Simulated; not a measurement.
CH8SSi: several calculations on one system

### Relaxation

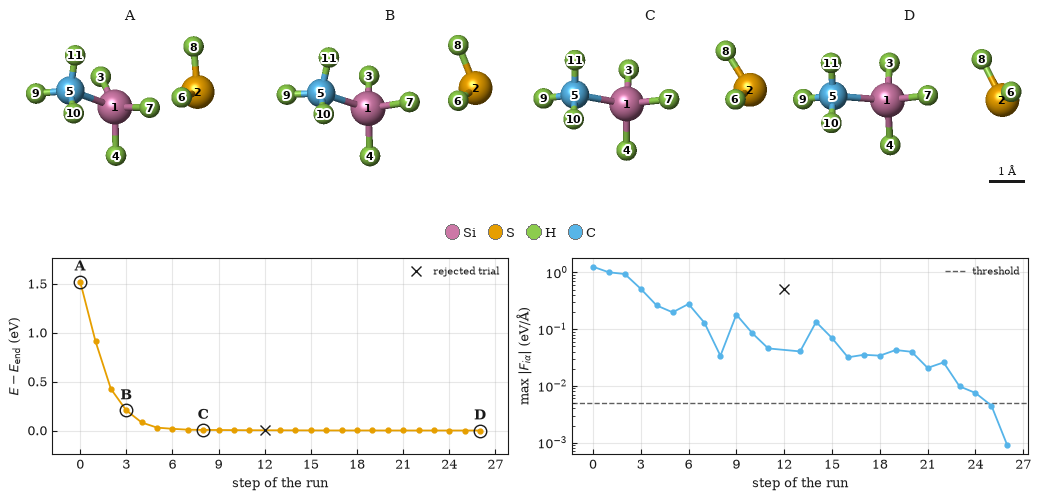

Frames of a relaxation of CH8SSi (started from a transition state, displaced along its imaginary mode), marked on the history of the run. A ball-and-stick model, seen at a tilt.

Theory: RKS PBE0-D4/def2-TZVP.

The input:
```yaml
crystal:
  periodic: [false, false, false]
  atoms:
    - {symbol: Si, position_ang: [-0.417954, -0.172881, 0.213144]}
    - {symbol: S, position_ang: [1.205258, -2.023652, 1.295073]}
    - {symbol: H, position_ang: [-0.650961, -1.350700, -0.778198]}
    - {symbol: H, position_ang: [-1.366295, -0.309016, 1.344179]}
    - {symbol: C, position_ang: [-0.643020, 1.279500, -0.914621]}
    - {symbol: H, position_ang: [1.243165, -0.644452, 1.181613]}
    - {symbol: H, position_ang: [0.726465, 0.562560, 0.883301]}
    - {symbol: H, position_ang: [1.958062, -2.054313, 0.176806]}
    - {symbol: H, position_ang: [-1.585035, 1.194453, -1.466621]}
    - {symbol: H, position_ang: [-0.634807, 2.191261, -0.301030]}
    - {symbol: H, position_ang: [0.165023, 1.327242, -1.633547]}
basis:
  gaussian: {orbitals: def2-TZVP}
hamiltonian: {xc: pbe0, dispersion: d4}
relax: {f_tol: 0.005, max_steps: 200}
```

Launched with:
```bash
dft run in.yaml --threads 4 --pin off --events-out ev --progress --plain --max-ram 9574MiB
```

Describe the path.

The energy falls by 1.522 eV in 25 accepted moves (26 points after the start). Largest force component: 1.3 eV/Å at the start, 0.00089 eV/Å at the end. The line search rejected the trial step at point 12 of the run, counted from 0. H6 moves most after the best rigid fit: 1.52 Å. Largest moves by element: H 1.52 Å, S 0.88 Å, C 0.54 Å, Si 0.49 Å. Some distances before and after: Si1–H6 1.980 → 3.677 Å, Si1–S2 2.689 → 3.872 Å, Si1–H3 1.557 → 1.489 Å, S2–H6 1.384 → 1.341 Å. Bond angles that change, for instance: H3–Si1–H7 139.6° → 108.1°, C5–Si1–H7 88.9° → 110.2°, H3–Si1–C5 100.8° → 110.2°. The run took 38 s on 4 threads of Arm Neoverse V2 (shared host). From step 0 to 3: S and H atoms move most (0.57 Å), energy −1.317 eV. From step 3 to 8: H atoms move most (0.54 Å), energy −0.200 eV. From step 8 to 26: H6 moves most (0.51 Å), energy −0.006 eV.

### Relaxation

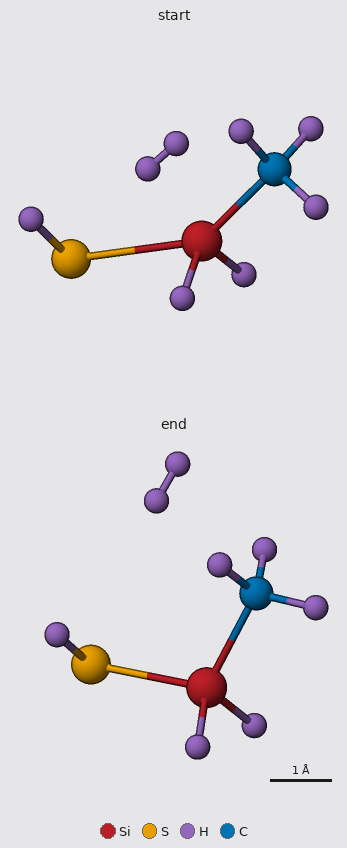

The structure of CH8SSi (started from a transition state, displaced along its imaginary mode) before (top) and after (bottom) a relaxation, at one scale.

A ball-and-stick model, seen at a tilt.

Computed with RKS PBE0-D4/def2-TZVP. (force threshold 0.005 eV/Å; at most 200 steps)

**What changed between the two?**

After 16 geometry steps the energy has fallen by 227.1 kJ/mol. The largest force component goes from 6.3 to 0.0044 eV/Å. An H atom moves most after the best rigid fit: 1.89 Å. By element the largest moves are H 1.89 Å, Si 0.70 Å, S 0.53 Å, C 0.39 Å. Some distances before and after: H–Si 1.917 → 4.465 Å, H–Si 1.876 → 3.879 Å, H–S 1.954 → 3.186 Å, S–Si 2.391 → 2.144 Å. Bond angles that change, for instance: S–Si–C 147.0° → 112.6°, S–Si–H 91.0° → 110.0°, S–Si–H 92.4° → 103.5°.

### Reaction

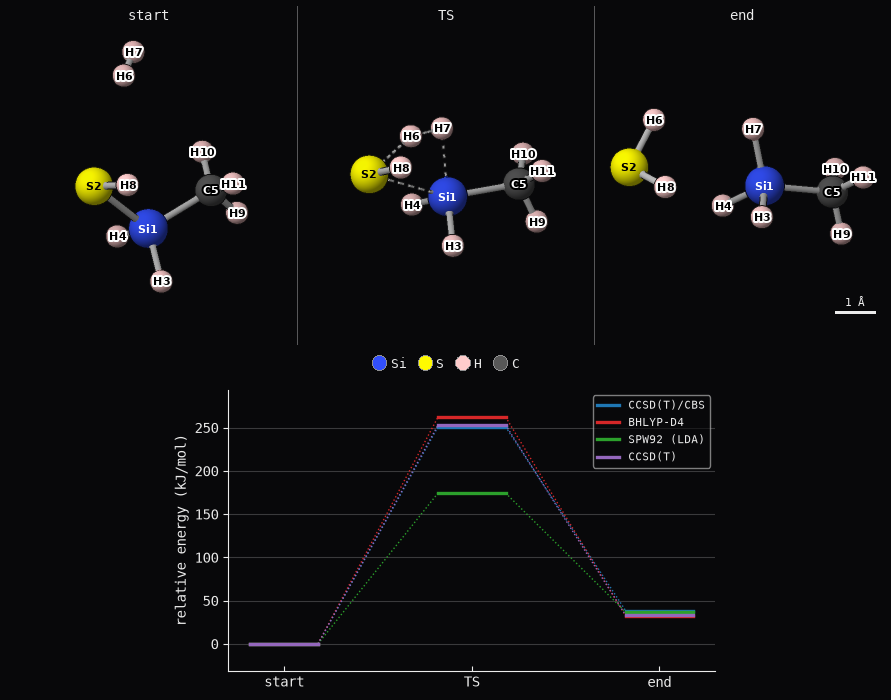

A reaction step of CH$_{8}$SSi, with its energy diagram. Style: ball-and-stick. Shown at a tilt. Dashed sticks mark bonds that form or break.

Stationary points at PBE0-D4/def2-TZVP, single-point energies with CCSD(T)/CBS, BHLYP-D4, SPW92 (LDA), CCSD(T) (def2-TZVPP where no basis is named). The energies are electronic, without zero-point or thermal terms, and both ends are the minima reached downhill from the saddle, with any fragments still in contact. CCSD(T)/CBS stands for a frozen-core estimate: MP2 correlation extrapolated from def2-TZVPP and def2-QZVPP, CCSD(T) minus MP2 from the smaller set.

What happens, and what does it cost?

Counted by bonded pieces, the start holds CH₆SSi + H₂ and the end holds CH₆Si + H₂S. From the start over the saddle to the end, bonds form: Si1–H7 (4.46 → 1.72 → 1.49 Å), S2–H6 (3.19 → 1.67 → 1.34 Å). Bonds break: Si1–S2 (2.14 → 2.54 → 3.87 Å), H6–H7 (0.75 → 0.99 → 2.88 Å). The saddle has one imaginary mode, 1161i cm⁻¹. With CCSD(T)/CBS the barrier is 251.0 kJ/mol from the start and 212.6 kJ/mol from the end, and the end lies 38.4 kJ/mol above the start.

```tsv
level	barrier from the start (kJ/mol)	barrier from the end (kJ/mol)	the end less the start (kJ/mol)
CCSD(T)/CBS	251.0	212.6	38.4
BHLYP-D4	262.4	230.0	32.4
SPW92 (LDA)	174.5	137.6	36.9
CCSD(T)	253.1	219.8	33.3
```

Against CCSD(T)/CBS, CCSD(T) comes closest on the barrier from the start (+2.1 kJ/mol) and SPW92 (LDA) misses most (−76.6 kJ/mol).

Limits of the set-up: the start holds two separate molecules, 2.8 Å apart at their closest, whose relative position is a soft coordinate.
